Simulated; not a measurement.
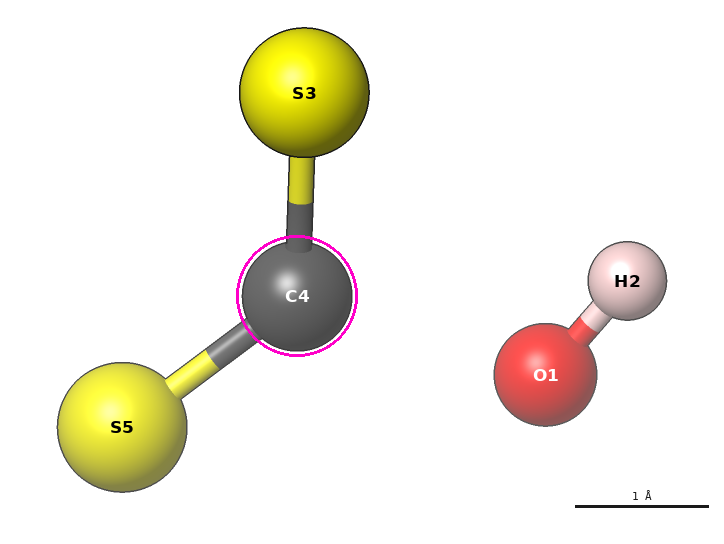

Simulated data, not a measurement (program: the program).

Orthographic view. Depth is shown by fading: the farther an atom, the more it takes the colour of the background. The species has charge −1 and is a spin singlet. Geometry: a pair of rigid molecules at a changed separation.

### Name the neighbours of the circled atom.

The circled atom is C4; it is bonded to S3, S5.

### Which two atoms are farthest apart in space?

H2 and S5, 3.96 Å.

### Which atom is nearest the viewer?

S3, 0.8 Å in front of the mean position.

The PBE-D4/def2-TZVPPD run behind this (5 atoms in its input) took 2.2 s (wall time) on 2 threads of Arm Neoverse V1. The host was shared, and the program was a development build.
